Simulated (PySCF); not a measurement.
**Geometry relaxation, with input and output: C$_{2}$H$_{3}$FSi**

System: C$_{2}$H$_{3}$FSi.
Method: RKS PBE0-D4/def2-TZVP, density fitting (PySCF 2.14.0).

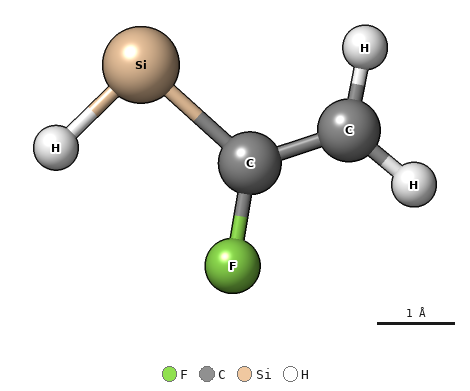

Figure 1. The starting structure (ball-and-stick view, seen on its broad side).

**The input**
```python
import json, numpy as np
from pyscf import gto, scf, dft, mp, cc
EV, BOHR = 27.211386245988, 0.529177210903
mol = gto.M(atom="""
F -0.112643 -1.250922 -1.041220
C 0.025881 -0.231169 -0.159765
Si 1.484201 -0.124616 1.069927
C -0.919834 0.745858 -0.165069
H 2.124330 -1.442118 0.576493
H -0.832899 1.585717 0.539424
H -1.777729 0.722257 -0.858909
""", basis="def2-tzvp", charge=0, spin=0, max_memory=4335, verbose=0)
def mean_field(mol, dm=None):
    mf = dft.RKS(mol, xc="pbe0").density_fit()
    mf.conv_tol = 1e-9; mf.grids.level = 4
    mf.kernel(dm0=dm)
    if not mf.converged: mf = mf.newton().run(mf.mo_coeff, mf.mo_occ)
    assert mf.converged
    return mf
def d4(mol):
    from pyscf.dispersion.dftd4 import DFTD4Dispersion
    real = gto.M(atom=[(mol.atom_pure_symbol(i), mol.atom_coord(i)) for i in range(7)], unit='B', charge=mol.charge, spin=None, basis='def2-svp', verbose=0)
    r = DFTD4Dispersion(real, xc="pbe0", atm=True).get_dispersion(grad=True); return r["energy"], r["gradient"]
def energy_and_gradient(mol, dm=None):
    mf = mean_field(mol, dm); e, g = d4(mol)
    return mf, (mf.e_tot + e) * EV, (mf.nuc_grad_method().kernel()[:7] + g) * EV / BOHR
out = {}
# rational-function steps on a BFGS-updated Hessian; the first Hessian (eV/A^2) comes from GFN2-xTB
H = np.load("h0.npy"); x = mol.atom_coords(unit="A").ravel(); dm = old = None; trust = 0.2; steps = []
for it in range(90):
    mol.set_geom_(x.reshape(-1, 3), unit="A"); mf, e, g = energy_and_gradient(mol, dm); g = g.ravel(); dm = mf.make_rdm1()
    print(f"relax step {it + 1}: E = {e:.6f} eV, largest force component {abs(g).max():.4f} eV/A", flush=True); steps.append([e, x.reshape(-1, 3).tolist(), (-g).reshape(-1, 3).tolist()])
    if abs(g).max() < 0.008: out['converged'] = True; break
    if old is not None:
        s, z = x - old[0], g - old[1]
        if s @ z > 1e-8: H = H + np.outer(z, z) / (s @ z) - np.outer(H @ s, H @ s) / (s @ H @ s)
        trust = max(0.03, trust / 2) if e > old[2] + 1e-4 else min(0.35, trust * 1.3)
    w, V = np.linalg.eigh(H); w = np.maximum(abs(w), 0.08); f = V.T @ g; M = np.diag(np.append(w, 0.0)); M[-1, :-1] = M[:-1, -1] = f
    dx = V @ (-f / (w - np.linalg.eigvalsh(M)[0])); big = np.linalg.norm(dx.reshape(-1, 3), axis=1).max(); dx *= min(1, trust / big)
    old = (x, g, e); x = x + dx
out.update(energy=e, forces=steps[-1][2], positions=steps[-1][1], steps=steps)
out['s2'] = mf.spin_square()[0]; out['nelec'] = mol.nelec
print(f"Total energy {out['energy']:.6f} eV, <S^2> {out['s2']:.4f}")
json.dump(out, open("out.json", "w"), default=float)
```

Launched with:
```bash
OMP_NUM_THREADS=2 python run.py
```

**Output**
```
relax step 1: E = -12708.373923 eV, largest force component 0.7355 eV/A
relax step 2: E = -12708.409370 eV, largest force component 0.1787 eV/A
relax step 3: E = -12708.410590 eV, largest force component 0.0561 eV/A
relax step 4: E = -12708.410735 eV, largest force component 0.0058 eV/A
```

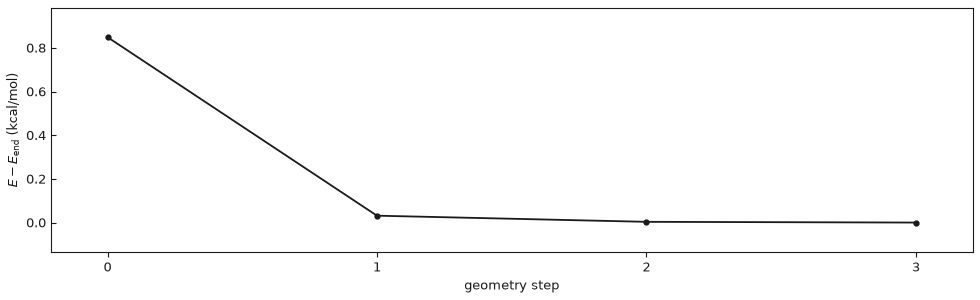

Figure 2. Progress of the relaxation, step by step (the first geometry is step 0 here and step 1 in the log).

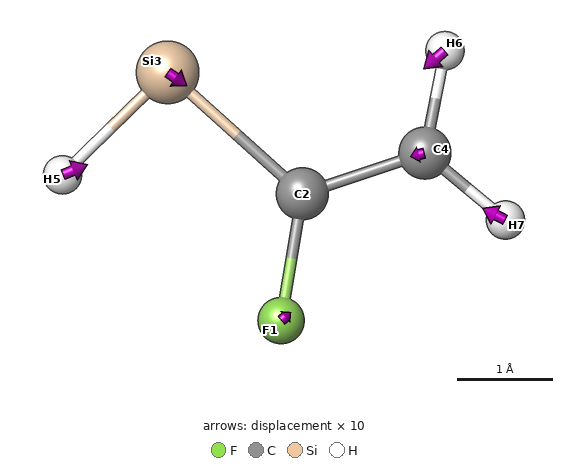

Figure 3. The starting structure with the displacements as pink arrows, magnified 10 times (ball-and-stick view, seen on its broad side). The two geometries are laid on each other by the best rigid fit. The energy falls by 0.85 kcal/mol in 3 geometry steps. The largest force component goes from 0.74 to 0.0058 eV/Å. The largest move after the best rigid fit is that of H6, 0.031 Å. By element the largest moves are H 0.031 Å, Si 0.026 Å, C 0.016 Å, F 0.014 Å. Distances before and after: C2–Si3 1.911 → 1.885 Å, C2–C4 1.360 → 1.337 Å, Si3–H5 1.546 → 1.523 Å, C4–H7 1.104 → 1.086 Å. (Atoms are counted from 1 in the order of the input.)

```
Total energy -12708.410735 eV, <S^2> 0.0000
```

**Trajectory as extended XYZ (Å, eV, eV/Å), 4 frames, from step=1 to step=4**
```
7
Properties=species:S:1:pos:R:3:forces:R:3 step=1 energy=-12708.37392
F    -0.1126   -1.2509   -1.0412   -0.0173   0.2788   0.1973
C     0.0259   -0.2312   -0.1598   -0.5042   0.7355   0.1592
Si    1.4842   -0.1246    1.0699   -0.2130  -0.3093  -0.4020
C    -0.9198    0.7459   -0.1651    0.4120  -0.5305  -0.0770
H     2.1243   -1.4421    0.5765   -0.1216   0.2765   0.1136
H    -0.8329    1.5857    0.5394   -0.0175  -0.4793  -0.3767
H    -1.7777    0.7223   -0.8589    0.4615   0.0283   0.3850
7
Properties=species:S:1:pos:R:3:forces:R:3 step=2 energy=-12708.40937
F    -0.1185   -1.2358   -1.0362   -0.0116  -0.0273  -0.0303
C     0.0222   -0.2218   -0.1563    0.0511  -0.0503   0.0021
Si    1.4681   -0.1312    1.0524   -0.0830   0.1787   0.0701
C    -0.9096    0.7357   -0.1650    0.0459  -0.0112   0.0276
H     2.1052   -1.4187    0.5786    0.0460  -0.1369  -0.0675
H    -0.8228    1.5598    0.5283    0.0070   0.0534   0.0461
H    -1.7535    0.7173   -0.8443   -0.0554  -0.0063  -0.0485
7
Properties=species:S:1:pos:R:3:forces:R:3 step=3 energy=-12708.41059
F    -0.1170   -1.2367   -1.0398    0.0072  -0.0058   0.0009
C     0.0235   -0.2239   -0.1582    0.0172  -0.0192  -0.0011
Si    1.4620   -0.1213    1.0561    0.0216  -0.0561  -0.0256
C    -0.9080    0.7340   -0.1654   -0.0198   0.0230   0.0017
H     2.1047   -1.4203    0.5757   -0.0168   0.0476   0.0229
H    -0.8215    1.5582    0.5300    0.0026   0.0110   0.0104
H    -1.7531    0.7165   -0.8461   -0.0119  -0.0005  -0.0097
7
Properties=species:S:1:pos:R:3:forces:R:3 step=4 energy=-12708.41073
F    -0.1168   -1.2363   -1.0424    0.0004   0.0034   0.0025
C     0.0234   -0.2242   -0.1598   -0.0034   0.0028  -0.0009
Si    1.4622   -0.1240    1.0544   -0.0023  -0.0001  -0.0017
C    -0.9084    0.7347   -0.1656   -0.0015  -0.0004  -0.0015
H     2.1048   -1.4194    0.5758    0.0012  -0.0006   0.0004
H    -0.8209    1.5583    0.5314    0.0003  -0.0058  -0.0043
H    -1.7539    0.7184   -0.8466    0.0053   0.0008   0.0049
```

**Summary**

| quantity | value |
| --- | --- |
| outcome | converged |
| total energy | −12708.4107 eV |
| largest force (length of the vector) at the end | 0.007 eV/Å |
| hardware | 2 threads of INTEL XEON PLATINUM @ 2.30GHz, 23 GiB of memory available, shared host |
| wall time | 31 s (CPU time 57 s) |
| peak memory | 1.4 GiB |

Hardware: 2 threads of Intel Xeon Platinum 8581C. The machine was shared with other jobs.
